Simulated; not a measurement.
# V/AlN/V: the effect of an inserted layer, part 3 of 7

The clean V/AlN/V junction against two with a changed interface. Both electrodes are V bcc(001); the barrier is AlN rock salt(001) (non-polar). In the first transport cell, after relaxation, the nearest pair of electrode and barrier is V–N at 1.99 Å, along the normal, at the lower face and V–N at 1.99 Å, along the normal, at the upper one. Added layers are forced onto the same net, whatever their own spacing. All share a net of side 2.98 Å, which strains the lower electrode by +0.0 % and the barrier by +3.5 %, against typed lattice constants near PBE's. The first steps treat the bulk electrodes alone.

PBE DFT, plane waves, PAW files (the session's first sound run).

So far. Step 3 (Relaxing the interfaces, 16 atoms): The largest force component on a free atom ends at 0.039 eV/Å. At one or more of this run's solves the program warned of density in the dipole ramp over its bound, where dipole, forces and levels can be off.

**4. Transmission over a wide range of energy, atomic planes in the barrier 4, gap between the electrodes 9.87 Å**

This step: PBE DFT, plane waves, PAW files; ballistic transmission by layer matching between semi-infinite leads.

System of this step: V/AlN/V. The cell holds 30 atoms: 22 V, 4 N and 4 Al. Cell: a = 2.980 Å, b = 2.980 Å, c = 53.704 Å, α = 90.0°, β = 90.0°, γ = 90.0°. Regions: left electrode, 11 atoms (11 V); barrier, 8 atoms (4 N and 4 Al); right electrode, 11 atoms (11 V). Vacuum lies along c.

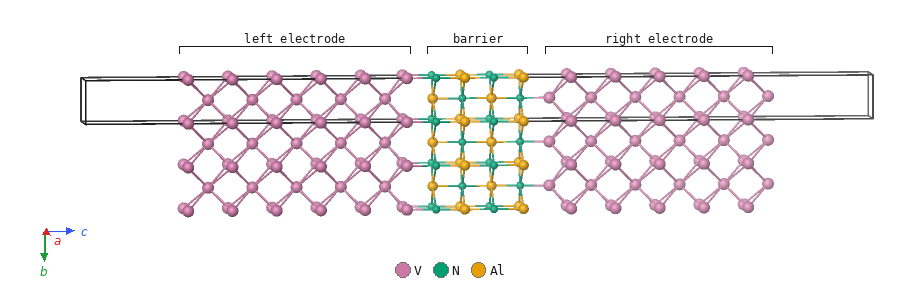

The cell of this step (vanadium pink, nitrogen teal, aluminium orange). 1×3×1 cells are drawn. Some periodic images of atoms are drawn too.

The relaxed core is set between ideal electrode layers (this cell holds 4 atomic planes between the electrodes; where that differs from the relaxed slab, whole periods were copied in or cut out without a new relaxation), which the solver continues as semi-infinite leads. A wide energy window on a coarse mesh (12×12) shows where the Fermi level lies against the barrier's bands; the projected density of states shows how far the metals' states reach in.

The input, input.yaml:

```yaml
crystal:
  lattice:
    - [2.98, 0.0, 0.0]
    - [0.0, 2.98, 0.0]
    - [0.0, 0.0, 53.7041583436]
  atoms:
    - { symbol: V, position: [0.0, 0.0, 0.1303437241] }
    - { symbol: V, position: [0.5, 0.5, 0.1584438671] }
    - { symbol: V, position: [0.0, 0.0, 0.1865440101] }
    - { symbol: V, position: [0.5, 0.5, 0.214644153] }
    - { symbol: V, position: [0.0, 0.0, 0.242744296] }
    - { symbol: V, position: [0.5, 0.5, 0.2708444389] }
    - { symbol: V, position: [0.0, 0.0, 0.2989445819] }
    - { symbol: V, position: [0.5, 0.5, 0.3270447249] }
    - { symbol: V, position: [0.0, 0.0, 0.3551448678] }
    - { symbol: V, position: [0.5, 0.5, 0.3832450108] }
    - { symbol: V, position: [0.0, 0.0, 0.4081417691] }
    - { symbol: "N", position: [0.0, 0.0, 0.4452431804] }
    - { symbol: Al, position: [0.5, 0.5, 0.4436948054] }
    - { symbol: "N", position: [0.5, 0.5, 0.4813049688] }
    - { symbol: Al, position: [0.0, 0.0, 0.4817195881] }
    - { symbol: "N", position: [0.0, 0.0, 0.5186951194] }
    - { symbol: Al, position: [0.5, 0.5, 0.5182804981] }
    - { symbol: "N", position: [0.5, 0.5, 0.5547569045] }
    - { symbol: Al, position: [0.0, 0.0, 0.5563052893] }
    - { symbol: V, position: [0.5, 0.5, 0.5918583082] }
    - { symbol: V, position: [0.0, 0.0, 0.6167549892] }
    - { symbol: V, position: [0.5, 0.5, 0.6448551322] }
    - { symbol: V, position: [0.0, 0.0, 0.6729552751] }
    - { symbol: V, position: [0.5, 0.5, 0.7010554181] }
    - { symbol: V, position: [0.0, 0.0, 0.7291555611] }
    - { symbol: V, position: [0.5, 0.5, 0.757255704] }
    - { symbol: V, position: [0.0, 0.0, 0.785355847] }
    - { symbol: V, position: [0.5, 0.5, 0.8134559899] }
    - { symbol: V, position: [0.0, 0.0, 0.8415561329] }
    - { symbol: V, position: [0.5, 0.5, 0.8696562759] }
kpoints:
  mp_grid: { grid: [10, 10, 1] }
scf:
  occupations: { method: fermi_dirac, width: 0.1 }
  max_iter: 150
hamiltonian:
  xc: pbe
output:
  transmission:
    kmesh: [12, 12]
    e_range: [-2.5, 2.5]
    de: 0.1
    leads: [[4, 5], [24, 25]]
  dos: { projected: true, e_range: [-6, 5], de: 0.05 }
  write_potential: true
  write_density: true
  volumetric_format: npy
```

On the command line:

```
$ dft run input.yaml --threads 4 --pin off --max-ram 10240MiB --backend cpu --events-out ev --progress --plain --runs-dir out
```

Numbers of over 12 decimals in the logs are rounded to 6 here.

The program printed:

```text
Warning: the atoms were moved onto the symmetric positions of the space group found under crystal.symmetry.tolerance 1.0e-5 (fractional; no operation is sought that the atoms, as they stand in a round, miss by more than twice it, and no atom is moved by as much as it), and the run uses the moved positions. Before a round's move an operation carried an atom to 3.54e-6 Å from where it should land, the largest such dist [...]
[...]
Crystal: 30 atoms, lattice volume = 476.914 Å³
Basis set: ecut = 420 eV, 9015 PW (Γ)
Bands: 191, of which v1, the nominal top of the filled ones, is band 159 counted from 1 (158 counted from 0)
Symmetry: 16 space group operations
[...]
k-points: 21 of 100
[...]
SCF iter   1: F=—  HF=-67766.152044 eV  |F-HF|=—  |Δ(HF+E_count)|=         —  Δρ=3.58e-2  dr2=1.58e2  ethr=1.77e-3  ⟨swp⟩=8.4  Hψ=16508  notcnv=0
[...]
SCF iter  11: F=-67765.012630 eV  HF=-67765.012630 eV  |F-HF|=2.98e-8  |Δ(HF+E_count)|=   3.02e-8  Δρ=2.00e-6  dr2=3.55e-8  ethr=3.14e-11  ⟨swp⟩=16.0  Hψ=11912  notcnv=0
SCF 1 converged in 11 iterations: F = -67765.012630 eV  dr2 = 3.55e-8
[...]
transmission: 98 of 980 steps passed
transmission: 199 of 980 steps passed
[...]
transmission: 980 of 980 steps passed
WARN: The output density's exchange-correlation potential varies sharply where the density is thin. Do not read a vacuum level from v_tot or v_xc, or from such a field of the output density. On a cell that repeats whose density bears no net charge and no dipole along the vacuum's axis use v_es (v_loc + v_h of the components); under efield.dipole_correction with no amplitude use v_es + v_field, which holds any externa [...]
SCF converged after 11 iterations
Free energy (F): -67765.012630 eV
[...]
Internal energy: -67763.870206 eV  (E = F + TS)
E sigma→0 (E₀):  -67764.441418 eV
Entropy (-TS):   -1.142424 eV (-38.081 meV/atom)
Fermi energy:    11.354219 eV
[...]
--- Band table (eV; the first three rows and the last of 21) ---
  k-point 0: bands = [... 155 lower, 11.7219, 11.7662, 11.7662, 11.7702, 11.7702, 11.8647, 11.8647, 11.8988, ... 28 higher]
  k-point 1: bands = [... 155 lower, 11.6476, 11.6765, 11.6768, 11.7227, 11.7251, 11.8268, 11.8272, 11.8389, ... 28 higher]
  k-point 2: bands = [... 155 lower, 11.4145, 11.4416, 11.4417, 11.5921, 11.5934, 11.6937, 11.6937, 11.7905, ... 28 higher]
  k-point 20: bands = [... 155 lower, 11.0632, 11.0801, 11.0801, 11.6841, 11.6841, 11.7069, 11.7069, 12.4041, ... 28 higher]
--- Transmission ---
  basis      : 69 plane waves across, 35 finite elements along
  points     : 28, standing for a mesh of 12 x 12
  energies   : 51 from -2.500000 to 2.500000 eV about the Fermi level, 0.100000 eV apart; the leads are filled to 0.000000 eV, and channels, transmission and decay are at 0.000000 eV
  crystal 0  : V1, at the sites [4, 5], period 1.5091 Å, over 15.09 Å; its Hamiltonian steps by up to 16.5 meV
    offset         : up to 0.0000 Å between an atom of the period and one for which it stands
    channels       : 2.437500e0 a spin
    conductance    : none, the energies end too early or step too widely for 300 K: set another output.transmission.e_range or a lower de, or, where they end at an eighth of basis.ecutwfc, a higher one
    slowest decay  : 0.1270 /Å at (0.4167, 0.2500)
[...]
channels       : 2.381944e0 a spin
[...]
slowest decay  : 0.1287 /Å at (0.4167, 0.2500)
  junction   : crystal 0 to crystal 1, 14.49 to 39.10 Å
    transmission   : 2.898588e-3 a spin
[...]
```

Wall time 2.4 min (4 threads of AMD EPYC 7R13 (Zen 3), shared host); peak memory 3.5 GiB; 9.4 min of CPU time.

Reading the cycles: dr2 is the Hartree energy of the density residual (eV), the measure of convergence; HF is the Harris–Foulkes estimate of the energy, which meets the free energy F at convergence.

This step gave:

```yaml
free_energy: -67765.0126 eV
fermi_energy: 11.35 eV
level_to_which_the_leads_are_filled: 0 eV from the Fermi level
transmission_at_the_fermi_level_a_spin_zone_mean: 0.002899
channels_of_the_lower_lead: 2.438
channels_of_the_upper_lead: 2.382
potential_step_in_the_lower_lead: 16.5 meV
potential_step_in_the_upper_lead: 6.8 meV
```

One spin. Table of transmission, zone mean by energy, zero at the Fermi level:

```tsv
energy (eV)	transmission, zone mean
-2.500	0.0910
-2.000	0.00972
-1.500	0.00701
-1.000	0.00713
-0.500	0.00574
0.000	0.00290
0.400	0.0851
0.500	0.00457
1.000	0.00176
1.500	0.00135
2.000	0.00128
2.300	0.0510
2.500	0.0648
```

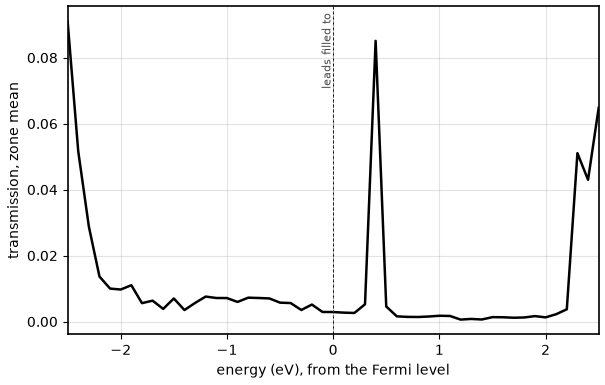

Transmission, zone mean, plotted against energy.

One spin. Open channels, zone mean against energy, zero at the Fermi level:

```tsv
energy (eV)	lower lead	upper lead
-2.5000	1.62	1.62
-2.3000	1.83	1.83
-2.0000	1.16	1.22
-1.8000	1.02	1.02
-1.5000	0.771	0.771
-1.3000	1.08	1.08
-1.0000	1.97	1.97
-0.8000	2.30	2.30
-0.5000	2.35	2.35
-0.3000	2.52	2.52
0.0000	2.44	2.38
0.2000	2.08	2.08
0.5000	1.10	1.10
0.7000	1.10	1.07
1.0000	1.04	1.04
1.2000	1.21	1.15
1.5000	1.46	1.51
1.7000	2.01	2.07
2.0000	2.42	2.53
2.2000	2.47	2.47
2.5000	2.14	2.11
```

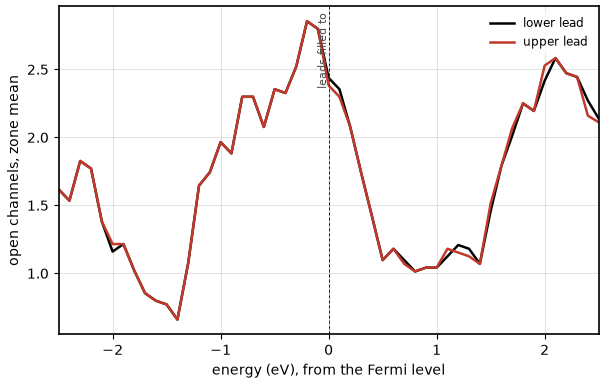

Open channels, zone mean against energy.

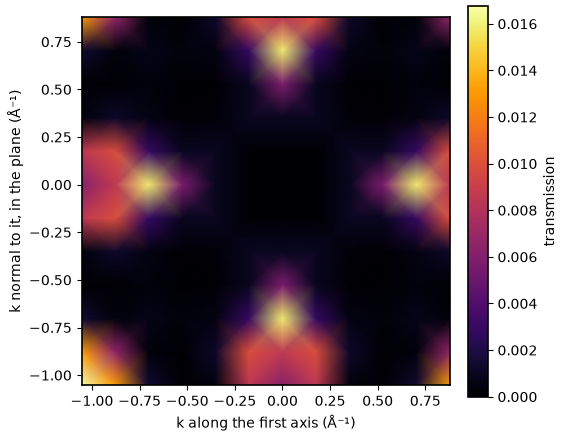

Transmission over k1 and k2. At 0.0000 eV from the Fermi level.

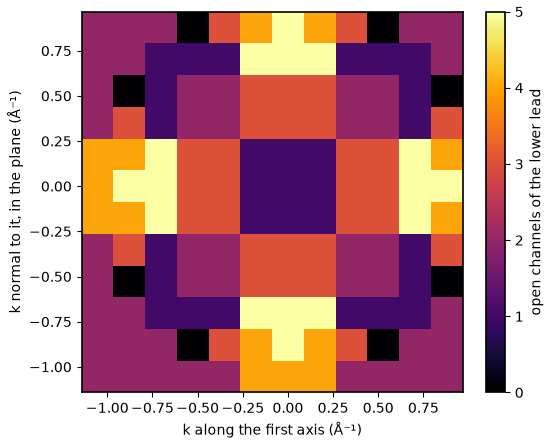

Open channels of the lower lead over k1 and k2. At 0.0000 eV from the Fermi level.

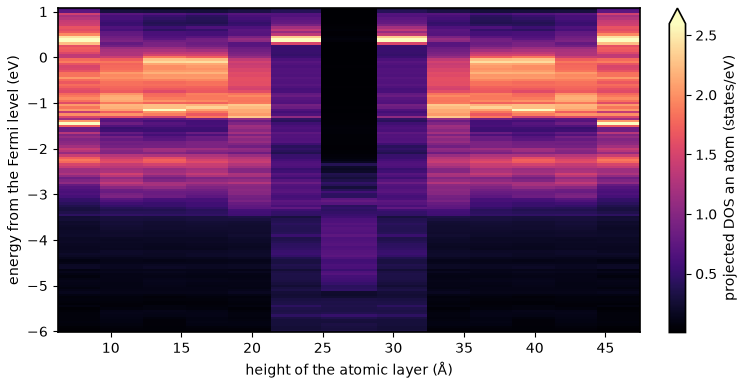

Projected DOS an atom over height of the atomic layer and energy from the Fermi level. Layers: V V V V V V V V V V V AlN AlN AlN AlN V V V V V V V V V V V; projections on atoms miss part of the total, and the computed bands can run out at the top of the range; a column is the mean of 2 neighbouring layers, the last of those left over.

At the Fermi level the transmission is 0.0029, as a zone mean for one spin on this coarse mesh. At the Fermi level the layers of this cell's barrier hold from 0.011 to 0.085 states an eV and atom. In the worse lead the potential repeats within 16 meV, which the program lets pass.

**5. Conductance on a fine mesh, atomic planes in the barrier 4, gap between the electrodes 9.87 Å**

The conductance needs T(E) within ten thermal energies of the Fermi level, on steps under 1.5 kT, and a finer mesh (24×24), since the current can rest on few wavevectors.

Edit input.yaml of step 4 so:

```diff
@@ -45,9 +45,5 @@
   transmission:
-    kmesh: [12, 12]
-    e_range: [-2.5, 2.5]
-    de: 0.1
+    kmesh: [24, 24]
+    e_range: [-0.26, 0.27]
+    de: 0.0375
     leads: [[4, 5], [24, 25]]
-  dos: { projected: true, e_range: [-6, 5], de: 0.05 }
-  write_potential: true
-  write_density: true
-  volumetric_format: npy
```

The program printed:

```text
[...]
Crystal: 30 atoms, lattice volume = 476.914 Å³
Basis set: ecut = 420 eV, 9015 PW (Γ)
Bands: 191, of which v1, the nominal top of the filled ones, is band 159 counted from 1 (158 counted from 0)
Symmetry: 16 space group operations
[...]
k-points: 21 of 100
[...]
SCF iter   1: F=—  HF=-67766.152044 eV  |F-HF|=—  |Δ(HF+E_count)|=         —  Δρ=3.58e-2  dr2=1.58e2  ethr=1.77e-3  ⟨swp⟩=8.4  Hψ=16508  notcnv=0
[...]
SCF iter  11: F=-67765.012630 eV  HF=-67765.012630 eV  |F-HF|=2.98e-8  |Δ(HF+E_count)|=   3.02e-8  Δρ=2.00e-6  dr2=3.55e-8  ethr=3.14e-11  ⟨swp⟩=16.0  Hψ=11912  notcnv=0
SCF 1 converged in 11 iterations: F = -67765.012630 eV  dr2 = 3.55e-8
[...]
transmission: 319 of 3185 steps passed
transmission: 642 of 3185 steps passed
[...]
transmission: 3185 of 3185 steps passed
SCF converged after 11 iterations
Free energy (F): -67765.012630 eV
[...]
Internal energy: -67763.870206 eV  (E = F + TS)
E sigma→0 (E₀):  -67764.441418 eV
Entropy (-TS):   -1.142424 eV (-38.081 meV/atom)
Fermi energy:    11.354219 eV
[...]
--- Band table (eV; the first three rows and the last of 21) ---
  k-point 0: bands = [... 155 lower, 11.7219, 11.7662, 11.7662, 11.7702, 11.7702, 11.8647, 11.8647, 11.8988, ... 28 higher]
  k-point 1: bands = [... 155 lower, 11.6476, 11.6765, 11.6768, 11.7227, 11.7251, 11.8268, 11.8272, 11.8389, ... 28 higher]
  k-point 2: bands = [... 155 lower, 11.4145, 11.4416, 11.4417, 11.5921, 11.5934, 11.6937, 11.6937, 11.7905, ... 28 higher]
  k-point 20: bands = [... 155 lower, 11.0632, 11.0801, 11.0801, 11.6841, 11.6841, 11.7069, 11.7069, 12.4041, ... 28 higher]
--- Transmission ---
  basis      : 69 plane waves across, 35 finite elements along
  points     : 91, standing for a mesh of 24 x 24
  filling    : by the input's occupations and mesh, since the crystals that have channels conduct as metals do. If one of these is a semiconductor, that mesh has misplaced its level
[...]
filled         : 4.5 meV over the level at which it is neutral
    channels       : 2.512153e0 a spin
    conductance    : 2.1918e15 S/m² at 300 K; may be off by some 0.0 % by where its bands' edges are placed, 2.9 % from the k-mesh, 0.4 % from the distance to neutral
    slowest decay  : 0.0294 /Å at (0.5000, 0.2917)
[...]
filled         : 7.6 meV over the level at which it is neutral
    channels       : 2.484375e0 a spin
[...]
slowest decay  : 0.0544 /Å at (0.5000, 0.2917)
  junction   : crystal 0 to crystal 1, 14.49 to 39.10 Å
    transmission   : 2.870648e-3 a spin
[...]
```

It took 4.1 min on 4 threads; peak memory 2.9 GiB.

This step gave:

- transmission at the Fermi level (a spin, zone mean): 0.002871
- channels of the lower lead: 2.512
- channels of the upper lead: 2.484
- ballistic conductance of the lower lead: 2.19e15 S/m²
- ballistic conductance of the upper lead: 2.18e15 S/m²

One spin. Table of transmission, zone mean by energy, zero at the Fermi level:

```tsv
energy (eV)	transmission, zone mean
-0.260	0.00724
-0.223	0.00529
-0.185	0.00579
-0.147	0.00467
-0.110	0.00472
-0.072	0.00331
-0.035	0.00303
0.003	0.00287
0.040	0.00271
0.077	0.00258
0.115	0.00250
0.152	0.00244
0.190	0.00245
0.228	0.00246
0.265	0.0155
```

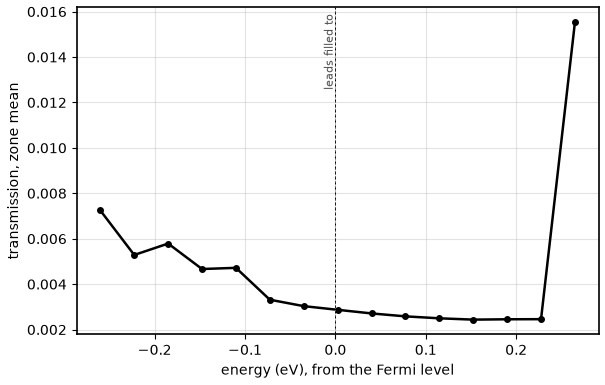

Transmission, zone mean, plotted against energy.

One spin. Open channels, zone mean against energy, zero at the Fermi level:

```tsv
energy (eV)	lower lead	upper lead
-0.260	2.64	2.67
-0.223	2.87	2.87
-0.185	2.82	2.80
-0.147	2.79	2.80
-0.110	2.83	2.83
-0.072	2.69	2.71
-0.035	2.57	2.59
0.003	2.51	2.48
0.040	2.39	2.39
0.077	2.32	2.33
0.115	2.19	2.19
0.152	2.12	2.10
0.190	2.03	2.03
0.228	1.96	1.95
0.265	1.86	1.86
```

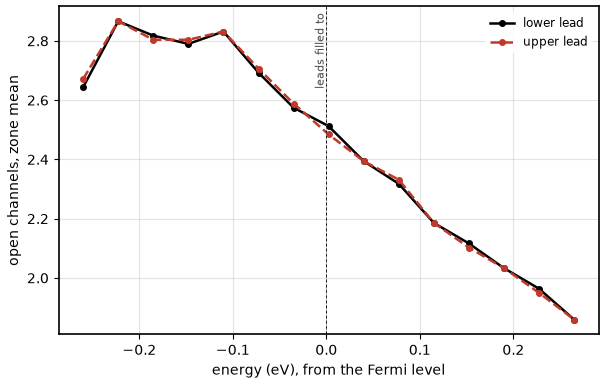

Open channels, zone mean, plotted against energy.

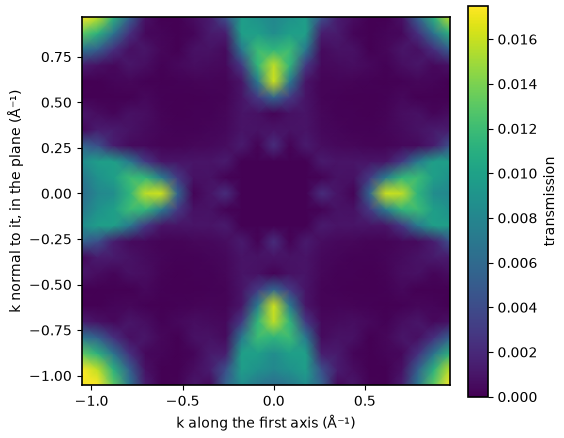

Transmission over k1 and k2. At 0.0025 eV from the Fermi level.

The program gives no conductance here: it finds the energies too few or too far apart for a thermal average of this T(E). In the worse lead the potential repeats within 16 meV, which the program lets pass.

(Part 3 of 7 ends here.)

[Logs are printed without paths, hosts, clocks, repeated set-up lines and the standing remarks that a program may print on its own settings, such as how far it seeks lower states.]

[Hosts, paths, dates, database ids (printed as entryN), source tags and the programs' standing remarks are cut or masked in the printed files.]
